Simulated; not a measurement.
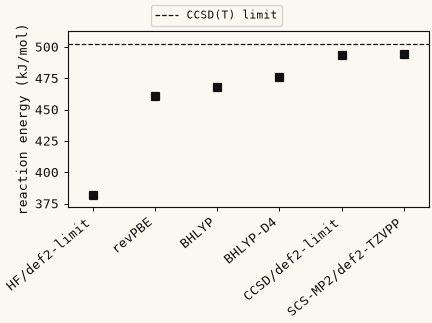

Electronic reaction energy of CH₄ClFSi (C[SiH](F)Cl) → Cl ([Cl]) [doublet] + CH₄FSi (C[SiH]F) [doublet] (SMILES in brackets) at several levels (functionals in def2-TZVPP unless a basis is named), isolated molecules at PBE0-D4 triple-zeta geometries, minima by their frequencies, no zero-point or thermal terms. The line is frozen-core CCSD(T) at the basis limit (MP2 extrapolated from triple and quadruple zeta, plus CCSD(T) less MP2 in a smaller set). No dispersion term is added to revPBE and BHLYP. The distance of SCS-MP2/def2-TZVPP to the limit includes basis error. The limit lies 17.4 kJ/mol from CCSD(T)/def2-TZVPP, so the line itself is uncertain by a part of that.

Which level comes closest to the line (CCSD(T) limit), and which misses most?

Closest SCS-MP2/def2-TZVPP (494.6 kJ/mol), against 502.7 kJ/mol; farthest HF/def2-limit (381.8 kJ/mol).

Give the values.

```tsv
level	kJ/mol	less CCSD(T) limit
HF/def2-limit	381.8	−120.9
revPBE	460.8	−41.9
BHLYP	467.7	−34.9
BHLYP-D4	476.0	−26.7
CCSD/def2-limit	493.3	−9.4
SCS-MP2/def2-TZVPP	494.6	−8.1
CCSD(T) limit	502.7	0.0
```
